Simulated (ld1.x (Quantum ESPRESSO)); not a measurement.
# Pseudopotential generation for zirconium: PAW, PBE

Aim: build the potential from the settings below, then test how well it stands in for the atom: other configurations, scattering, ghost states and the plane-wave cutoff that it needs.

The numbers are computed with ld1.x (Quantum ESPRESSO) 7.5 (PBE, scalar-relativistic, spin-unpolarised reference atom).

### 1 The design

The settings as typed:

```
element                 : zirconium (Zr, Z = 40)
type                    : PAW
frozen core             : [Ar] 3d10
valence charge          : 12
reference configuration : 4s2 4p6 4d2 5s2 5p0
partial waves           : 4s (bound): rcut 1.95, rcutus 2.10 bohr; 5s (bound): rcut 1.95, rcutus 2.10 bohr; 4p (bound): rcut 1.85, rcutus 1.95 bohr; 5p (bound, empty): rcut 1.85, rcutus 1.95 bohr; 4d (bound): rcut 1.30, rcutus 1.55 bohr; 4d channel at 0.85 Ry: rcut 1.30, rcutus 1.55 bohr
local potential         : all-electron potential smoothed inside 1.85 bohr (lloc = -1)
core correction         : Bessel-smoothed model core, default radius (core density twice the valence density)
augmentation charge     : BESSEL, radius 1.40 bohr
```

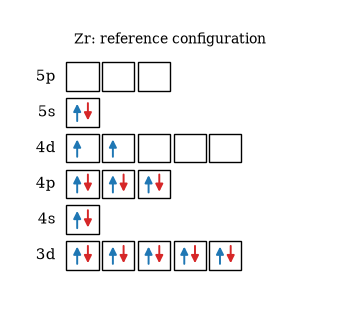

The outer shells as boxes. The arrows follow Hund's rule for the drawing; the calculation itself is spin-unpolarised.

### 2 Generating the potential

Input file Zr.in:

```
 &input
   title='Zr', zed=40., rel=1, dft='PBE', iswitch=3,
   config='[Kr] 4d2 5s2 5p0',
   nld=3, rlderiv=2.30, eminld=-6.0, emaxld=5.0, deld=0.02
 /
 &inputp
   pseudotype=3, lpaw=.true., tm=.true., lloc=-1, rcloc=1.85,
   nlcc=.true., new_core_ps=.true.,
   which_augfun='BESSEL', rmatch_augfun=1.40,
   file_pseudopw='Zr.UPF', file_wfcaegen='ae.wfc', file_wfcncgen='nc.wfc', file_beta='beta', file_chi='chi', file_wfcusgen='us.wfc'
 /
6
4S  1  0   2.00   0.00  1.95  2.10  0.0
5S  2  0   2.00   0.00  1.95  2.10  0.0
4P  2  1   6.00   0.00  1.85  1.95  0.0
5P  3  1   0.00   0.00  1.85  1.95  0.0
4D  3  2   2.00   0.00  1.30  1.55  0.0
4D  3  2   0.00   0.85  1.30  1.55  0.0
 &test
   configts(1)='4s2 4p6 4d2 5s2 5p0'
 /
```

Run with:

```bash
$ ld1.x < Zr.in > Zr.out
```

Output in Zr.out (without the banner and most projector matrices):

```text
     Program LD1 v.7.5
     --------------------------- All-electron run ----------------------------

     Zr
     scalar relativistic calculation

     atomic number is 40.00
     dft =PBE   lsd =0 sic =0 latt =0  beta=0.20 tr2=1.0E-14
     Exchange-correlation= PBE
                           (   1   4   3   4   0   0   0)
     mesh =1225 r(mesh) = 100.59681 a.u. xmin = -7.00 dx = 0.01250
     1 Ry =  13.60569312 eV, c = 137.03599908

     n l     nl                  e(Ry)          e(Ha)          e(eV)
     1 0     1S 1( 2.00)     -1310.1237      -655.0619    -17825.1411
     2 0     2S 1( 2.00)      -181.5303       -90.7651     -2469.8452
     2 1     2P 1( 6.00)      -161.8775       -80.9388     -2202.4559
     3 0     3S 1( 2.00)       -29.7501       -14.8750      -404.7707
     3 1     3P 1( 6.00)       -23.3474       -11.6737      -317.6579
     4 0     4S 1( 2.00)        -4.0060        -2.0030       -54.5045
     4 1     4P 1( 6.00)        -2.3859        -1.1929       -32.4614
     3 2     3D 1(10.00)       -12.8408        -6.4204      -174.7080
     4 2     4D 1( 2.00)        -0.2645        -0.1323        -3.5989
     5 0     5S 1( 2.00)        -0.3263        -0.1631        -4.4392
     5 1     5P 1( 0.00)        -0.1080        -0.0540        -1.4693

     final scf error:  3.8E-15 reached in  25 iterations

     Etot =   -7197.066779 Ry,   -3598.533389 Ha,  -97921.081979 eV

     Ekin =    7400.180090 Ry,    3700.090045 Ha,  100684.579354 eV
     Encl =  -17329.433663 Ry,   -8664.716831 Ha, -235778.956414 eV
     Eh   =    2959.970718 Ry,    1479.985359 Ha,   40272.453242 eV
     Exc  =    -227.783923 Ry,    -113.891962 Ha,   -3099.158161 eV

     normalization and overlap integrals

     s(1S/1S) =  1.000000  <r> =   0.0371  <r2> =    0.0019  r(max) =   0.0241
     s(2S/2S) =  1.000000  <r> =   0.1626  <r2> =    0.0312  r(max) =   0.1368
     s(2P/2P) =  1.000000  <r> =   0.1417  <r2> =    0.0245  r(max) =   0.1093
     s(3S/3S) =  1.000000  <r> =   0.4585  <r2> =    0.2410  r(max) =   0.4060
     s(3P/3P) =  1.000000  <r> =   0.4621  <r2> =    0.2489  r(max) =   0.4010
     s(4S/4S) =  1.000000  <r> =   1.2129  <r2> =    1.6687  r(max) =   1.0764
     s(4P/4P) =  1.000000  <r> =   1.3687  <r2> =    2.1516  r(max) =   1.1748
     s(3D/3D) =  1.000000  <r> =   0.4525  <r2> =    0.2477  r(max) =   0.3495
     s(4D/4D) =  1.000000  <r> =   2.2977  <r2> =    6.6283  r(max) =   1.5859
     s(5S/5S) =  1.000000  <r> =   3.7281  <r2> =   15.8828  r(max) =   3.1538
     s(5P/5P) =  1.000000  <r> =   5.1644  <r2> =   31.0604  r(max) =   4.1521

     ------------------------ End of All-electron run ------------------------

     --------------------- Generating PAW atomic setup --------------------

      Generating local potential from pseudized AE potential:
      Matching radius rcloc =   1.8500

      Local pseudo, rcloc= 1.842 Estimated cut-off energy=     7.35 Ry

      Computing core charge for nlcc:

       r > 0.80 : true rho core
      Core charge pseudized with two Bessel functions
      Integrated core pseudo-charge :  14.71
      Wfc-us  4S rcutus= 2.088  Estimated cut-off energy=    12.78 Ry
      Wfc-us  5S rcutus= 2.088  Estimated cut-off energy=    26.08 Ry
      Wfc-us  4P rcutus= 1.937  Estimated cut-off energy=    22.20 Ry
      Wfc-us  5P rcutus= 1.937  Estimated cut-off energy=    39.03 Ry
      Wfc-us  4D rcutus= 1.547  Estimated cut-off energy=    46.17 Ry
      Wfc-us  4D rcutus= 1.547  Estimated cut-off energy=    48.40 Ry

     Required augmentation: BESSEL   radius:    1.400000
     Suggested rho cutoff for augmentation:  49.44 Ry

     Estimated PAW energy = -306.677748 Ryd

     The PAW screened D coefficients
     4.48787     3.19922     0.00000     0.00000     0.00000     0.00000
     3.19922     1.67259     0.00000     0.00000     0.00000     0.00000
     0.00000     0.00000     0.52951     0.31187     0.00000     0.00000
     0.00000     0.00000     0.31187     0.07802     0.00000     0.00000
     0.00000     0.00000     0.00000     0.00000    -0.06923    -0.07680
     0.00000     0.00000     0.00000     0.00000    -0.07680    -0.08182

     The PAW descreened D coefficients (US)
     0.84123    -0.43838     0.00000     0.00000     0.00000     0.00000
    -0.43838    -0.79000     0.00000     0.00000     0.00000     0.00000
     0.00000     0.00000     0.28219    -0.23245     0.00000     0.00000
     0.00000     0.00000    -0.23245    -0.19645     0.00000     0.00000
     0.00000     0.00000     0.00000     0.00000    -0.11287    -0.10952
     0.00000     0.00000     0.00000     0.00000    -0.10952    -0.10258

     ------------------- End of pseudopotential generation -------------------

     [... the all-electron block is printed once more ...]


     Computing logarithmic derivative in   2.29307
     Computing logarithmic derivative in   2.29307
     Computing the partial wave expansion
     R is outside the sphere for l=    0 j= 0.00
     R is outside the sphere for l=    0 j= 0.00
     R is outside the sphere for l=    1 j= 0.00
     R is outside the sphere for l=    1 j= 0.00
     R is outside the sphere for l=    2 j= 0.00
     R is outside the sphere for l=    2 j= 0.00

     ---------------------- Testing the pseudopotential ----------------------

     Zr
     scalar relativistic calculation

     atomic number is 40.00   valence charge is 12.00
     dft = SLA  PW   PBX  PBC   lsd =0 sic =0 latt =0  beta=0.20 tr2=1.0E-14
     mesh =1225 r(mesh) = 100.59681 xmin = -7.00 dx = 0.01250

     n l     nl             e AE (Ry)        e PS (Ry)    De AE-PS (Ry)
     1 0     4S   1( 2.00)       -4.00601       -4.00597       -0.00003
     2 1     4P   1( 6.00)       -2.38587       -2.38584       -0.00003
     3 2     4D   1( 2.00)       -0.26451       -0.26450       -0.00001
     2 0     5S   1( 2.00)       -0.32628       -0.32627       -0.00000
     3 1     5P   1( 0.00)       -0.10799       -0.10799       -0.00000

     eps = 3.1E-16  iter =  6

     Etot =   -7197.066779 Ry,   -3598.533389 Ha,  -97921.081979 eV
     Etotps =  -306.677745 Ry,    -153.338872 Ha,   -4172.563283 eV

     Ekin =     136.688441 Ry,      68.344220 Ha,    1859.740979 eV
     Encl =    -289.450124 Ry,    -144.725062 Ha,   -3938.169565 eV
     Ehrt =      73.867977 Ry,      36.933989 Ha,    1005.025028 eV
     Ecxc =    -227.784038 Ry,    -113.892019 Ha,   -3099.159725 eV
     (Ecc =     -50.421083 Ry,     -25.210541 Ha,    -686.013777 eV)

     ---------------------- End of pseudopotential test ----------------------
```

Wall time 2.2 s (1 thread, shared host). (Generation and the later configuration tests together.)

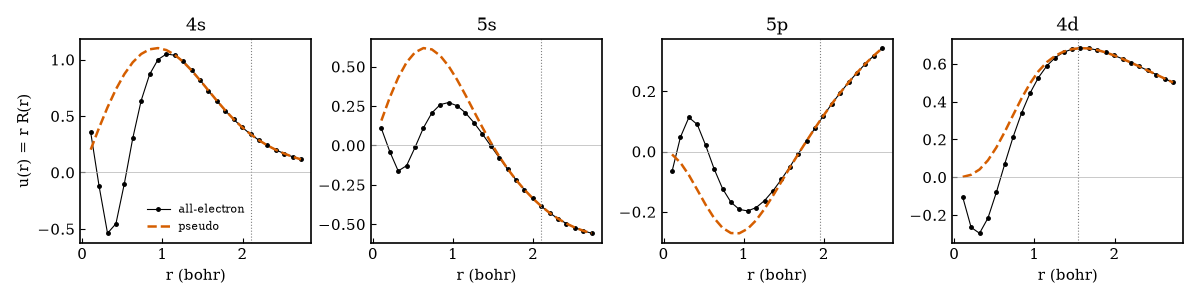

Bound waves of the atom and their pseudo partners (4s, 5s, 5p, 4d), with the matching radii dotted. The curves join 26 sampled radii, too few to resolve the innermost nodes.

### 3 Transferability test

Input file Zr.test.in:

```
 &input
   title='Zr', zed=40., rel=1, dft='PBE', iswitch=2,
   config='[Kr] 4d2 5s2 5p0'
 /
 &test
   file_pseudo='Zr.UPF', nconf=8,
   configts(1)='4s2 4p6 4d2 5s2 5p0',
   configts(2)='4s2 4p6 4d2 5s1 5p0',
   configts(3)='4s2 4p6 4d2 5s0 5p0',
   configts(4)='4s2 4p6 4d1 5s0 5p0',
   configts(5)='4s2 4p6 4d2 5s1 5p1',
   configts(6)='4s2 4p6 4d2 5s0 5p2',
   configts(7)='4s2 4p6 4d2 5s1.5 5p0',
   configts(8)='4s1 4p6 4d2 5s2 5p0'
 /
```

Run with:

```bash
$ ld1.x < Zr.test.in > Zr.test.out
```

Zr.test.out, the pseudopotential blocks:

```text
     ---------------------- Testing the pseudopotential ----------------------

     Zr
     scalar relativistic calculation

     atomic number is 40.00   valence charge is 12.00
     dft =SLA  PW   PBX  PBC   lsd =0 sic =0 latt =0  beta=0.20 tr2=1.0E-14
     mesh =1225 r(mesh) = 100.59681 xmin = -7.00 dx = 0.01250

     n l     nl             e AE (Ry)        e PS (Ry)    De AE-PS (Ry)
     1 0     4S   1( 2.00)       -4.00601       -4.00597       -0.00003
     2 1     4P   1( 6.00)       -2.38587       -2.38584       -0.00003
     3 2     4D   1( 2.00)       -0.26451       -0.26450       -0.00001
     2 0     5S   1( 2.00)       -0.32628       -0.32627       -0.00000
     3 1     5P   1( 0.00)       -0.10799       -0.10799       -0.00000

     eps = 3.1E-16  iter =  6

     Etot =   -7197.066779 Ry,   -3598.533389 Ha,  -97921.081979 eV
     Etotps =  -306.677745 Ry,    -153.338872 Ha,   -4172.563283 eV

     Ekin =     136.688441 Ry,      68.344220 Ha,    1859.740979 eV
     Encl =    -289.450124 Ry,    -144.725062 Ha,   -3938.169565 eV
     Ehrt =      73.867977 Ry,      36.933989 Ha,    1005.025028 eV
     Ecxc =    -227.784038 Ry,    -113.892019 Ha,   -3099.159725 eV
     (Ecc =     -50.421083 Ry,     -25.210541 Ha,    -686.013777 eV)

     ---------------------- End of pseudopotential test ----------------------

     ---------------------- Testing the pseudopotential ----------------------

     Zr
     [...]
     n l     nl             e AE (Ry)        e PS (Ry)    De AE-PS (Ry)
     1 0     4S   1( 2.00)       -4.49658       -4.49644       -0.00014
     2 1     4P   1( 6.00)       -2.87681       -2.87679       -0.00002
     3 2     4D   1( 2.00)       -0.73368       -0.73369        0.00001
     2 0     5S   1( 1.00)       -0.73090       -0.73085       -0.00005
     3 1     5P   1( 0.00)       -0.46021       -0.46022        0.00001

     eps = 8.8E-15  iter = 14

     Etot =   -7196.542213 Ry,   -3598.271106 Ha,  -97913.944892 eV
     Etotps =  -306.153126 Ry,    -153.076563 Ha,   -4165.425487 eV
     dEtot_ae =       0.524566 Ry
     dEtot_ps =       0.524618 Ry,   Delta E=      -0.000052 Ry

     [...]
     ---------------------- End of pseudopotential test ----------------------

     ---------------------- Testing the pseudopotential ----------------------

     Zr
     [...]
     n l     nl             e AE (Ry)        e PS (Ry)    De AE-PS (Ry)
     1 0     4S   1( 2.00)       -5.07046       -5.07027       -0.00020
     2 1     4P   1( 6.00)       -3.44852       -3.44849       -0.00003
     3 2     4D   1( 2.00)       -1.27152       -1.27152        0.00000
     2 0     5S   1( 0.00)       -1.17881       -1.17873       -0.00007
     3 1     5P   1( 0.00)       -0.85757       -0.85757        0.00000

     eps = 2.0E-15  iter = 11

     Etot =   -7195.591120 Ry,   -3597.795560 Ha,  -97901.004620 eV
     Etotps =  -305.201987 Ry,    -152.600993 Ha,   -4152.484572 eV
     dEtot_ae =       1.475659 Ry
     dEtot_ps =       1.475758 Ry,   Delta E=      -0.000099 Ry

     [...]
     ---------------------- End of pseudopotential test ----------------------

     ---------------------- Testing the pseudopotential ----------------------

     Zr
     [...]
     n l     nl             e AE (Ry)        e PS (Ry)    De AE-PS (Ry)
     1 0     4S   1( 2.00)       -5.99378       -5.99361       -0.00017
     2 1     4P   1( 6.00)       -4.34899       -4.34897       -0.00002
     3 2     4D   1( 1.00)       -2.07285       -2.07288        0.00002
     2 0     5S   1( 0.00)       -1.78561       -1.78552       -0.00009
     3 1     5P   1( 0.00)       -1.39421       -1.39411       -0.00010

     eps = 3.7E-15  iter =  9

     Etot =   -7193.928092 Ry,   -3596.964046 Ha,  -97878.377969 eV
     Etotps =  -303.538963 Ry,    -151.769482 Ha,   -4129.857984 eV
     dEtot_ae =       3.138687 Ry
     dEtot_ps =       3.138782 Ry,   Delta E=      -0.000095 Ry

     [...]
     ---------------------- End of pseudopotential test ----------------------

     ---------------------- Testing the pseudopotential ----------------------

     Zr
     [...]
     n l     nl             e AE (Ry)        e PS (Ry)    De AE-PS (Ry)
     1 0     4S   1( 2.00)       -4.09709       -4.09689       -0.00020
     2 1     4P   1( 6.00)       -2.47658       -2.47653       -0.00005
     3 2     4D   1( 2.00)       -0.34196       -0.34196        0.00001
     2 0     5S   1( 1.00)       -0.37902       -0.37896       -0.00005
     3 1     5P   1( 1.00)       -0.15029       -0.15030        0.00001

     eps = 6.5E-15  iter = 10

     Etot =   -7196.843245 Ry,   -3598.421623 Ha,  -97918.040652 eV
     Etotps =  -306.454222 Ry,    -153.227111 Ha,   -4169.522107 eV
     dEtot_ae =       0.223533 Ry
     dEtot_ps =       0.223522 Ry,   Delta E=       0.000011 Ry

     [...]
     ---------------------- End of pseudopotential test ----------------------

     ---------------------- Testing the pseudopotential ----------------------

     Zr
     [...]
     n l     nl             e AE (Ry)        e PS (Ry)    De AE-PS (Ry)
     1 0     4S   1( 2.00)       -4.18159       -4.18133       -0.00026
     2 1     4P   1( 6.00)       -2.56038       -2.56031       -0.00006
     3 2     4D   1( 2.00)       -0.41200       -0.41200       -0.00000
     2 0     5S   1( 0.00)       -0.42378       -0.42372       -0.00006
     3 1     5P   1( 2.00)       -0.18633       -0.18633        0.00000

     eps = 6.4E-16  iter = 11

     Etot =   -7196.610065 Ry,   -3598.305033 Ha,  -97914.868074 eV
     Etotps =  -306.221096 Ry,    -153.110548 Ha,   -4166.350255 eV
     dEtot_ae =       0.456714 Ry
     dEtot_ps =       0.456649 Ry,   Delta E=       0.000064 Ry

     [...]
     ---------------------- End of pseudopotential test ----------------------

     ---------------------- Testing the pseudopotential ----------------------

     Zr
     [...]
     n l     nl             e AE (Ry)        e PS (Ry)    De AE-PS (Ry)
     1 0     4S   1( 2.00)       -4.23991       -4.23983       -0.00008
     2 1     4P   1( 6.00)       -2.62019       -2.62017       -0.00002
     3 2     4D   1( 2.00)       -0.48960       -0.48960        0.00000
     2 0     5S   1( 1.50)       -0.52268       -0.52266       -0.00002
     3 1     5P   1( 0.00)       -0.27730       -0.27731        0.00001

     eps = 2.2E-15  iter = 15

     Etot =   -7196.855127 Ry,   -3598.427563 Ha,  -97918.202303 eV
     Etotps =  -306.466067 Ry,    -153.233034 Ha,   -4169.683261 eV
     dEtot_ae =       0.211652 Ry
     dEtot_ps =       0.211678 Ry,   Delta E=      -0.000025 Ry

     [...]
     ---------------------- End of pseudopotential test ----------------------

     ---------------------- Testing the pseudopotential ----------------------

     Zr
     [...]
     n l     nl             e AE (Ry)        e PS (Ry)    De AE-PS (Ry)
     1 0     4S   1( 1.00)       -4.92348       -4.92305       -0.00043
     2 1     4P   1( 6.00)       -3.26419       -3.26422        0.00003
     3 2     4D   1( 2.00)       -0.99112       -0.99122        0.00010
     2 0     5S   1( 2.00)       -0.83829       -0.83817       -0.00012
     3 1     5P   1( 0.00)       -0.52987       -0.52992        0.00005

     eps = 7.7E-15  iter = 23

     Etot =   -7192.618175 Ry,   -3596.309088 Ha,  -97860.555643 eV
     Etotps =  -302.228272 Ry,    -151.114136 Ha,   -4112.025120 eV
     dEtot_ae =       4.448604 Ry
     dEtot_ps =       4.449473 Ry,   Delta E=      -0.000869 Ry

     [...]
     ---------------------- End of pseudopotential test ----------------------
```

Energies count from the reference configuration 4s2 4p6 4d2 5s2 5p0; the error is all-electron less pseudo.

| valence configuration | charge | ΔE all-electron (eV) | error AE − PS (meV) |
| --- | --- | --- | --- |
| 4s2 4p6 4d2 5s1 5p0 | +1 | 7.137 | -0.7 |
| 4s2 4p6 4d2 5s0 5p0 | +2 | 20.077 | -1.3 |
| 4s2 4p6 4d1 5s0 5p0 | +3 | 42.704 | -1.3 |
| 4s2 4p6 4d2 5s1 5p1 | 0 | 3.041 | +0.1 |
| 4s2 4p6 4d2 5s0 5p2 | 0 | 6.214 | +0.9 |
| 4s2 4p6 4d2 5s1.5 5p0 | +0.5 | 2.880 | -0.3 |
| 4s1 4p6 4d2 5s2 5p0 | +1 | 60.526 | -12 |

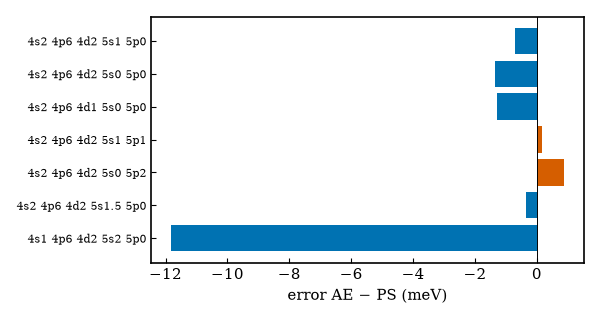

Error of the potential in each test configuration.

### 4 Scattering by logarithmic derivatives

Taken from the files of the generation run. The phase is arctan(r·u′/u) with u = r·R, unwrapped, with energies in Ry. A pole is an energy at which the radial function vanishes at the test radius. The pseudo phase is shifted by a multiple of π to meet the all-electron one at the reference energy. Levels narrower than the energy grid can be missing from the poles. Left out: p, where the overlap operator is not positive , so their phases aren't trusted. The last column is the largest difference on the grid between −1 and +1 Ry.

| channel | radius (bohr) | reference (Ry) | poles AE | poles PS | window around the reference with phases within 0.05 rad (Ry) | largest difference near zero (rad) |
| --- | --- | --- | --- | --- | --- | --- |
| s | 2.29 | -0.33 | -3.78 | -3.78 | the whole range | 0.002 |
| d | 2.29 | -0.26 | 0.98 | 0.98 | the whole range | 0.000 |

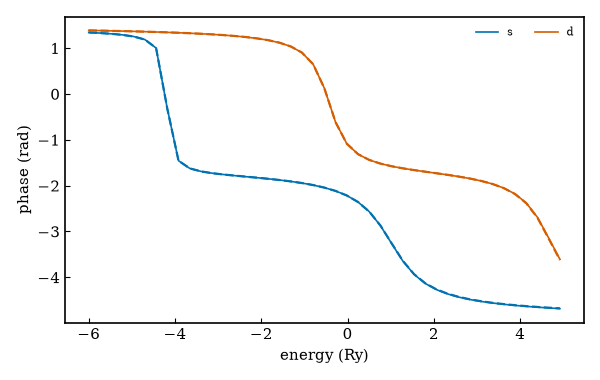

Phases by channel: all-electron solid, pseudo dashed.

### 5 Cutoff and ghost test in a Bessel basis

This step uses the generator's waves and projectors in a separate script. Basis: spherical Bessel functions vanishing at 20 bohr, q² up to the cutoff; potential fixed at the reference.

No cutoffs are read. The overlap operator is not positive in p (lowest eigenvalue -0.054), so the test is not defined there. The ghost test is not conclusive.

### 6 Summary of results

| quantity | value |
| --- | --- |
| cutoffs | not determined |
| bound ghosts | not determined |
| largest test error (AE − PS) | -12 meV, for 4s1 4p6 4d2 5s2 5p0 |
| largest phase difference near zero energy, channels read | 0.002 rad |
| lowest eigenvalue of the overlap (Bessel basis) | -0.054 (p) |

**Reading.** The overlap operator is not positive definite in p, so a plane-wave run would break down once the basis is large enough. The worst unpolarised test, 4s1 4p6 4d2 5s2 5p0, is off by 12 meV on 60.5 eV; by total energies transferability rates as good. No cutoffs are read. Ghosts could not be judged. Near zero energy the phases of the channels with partial waves that could be evaluated agree within 0.002 rad. All of this concerns the isolated atom, not yet a solid.
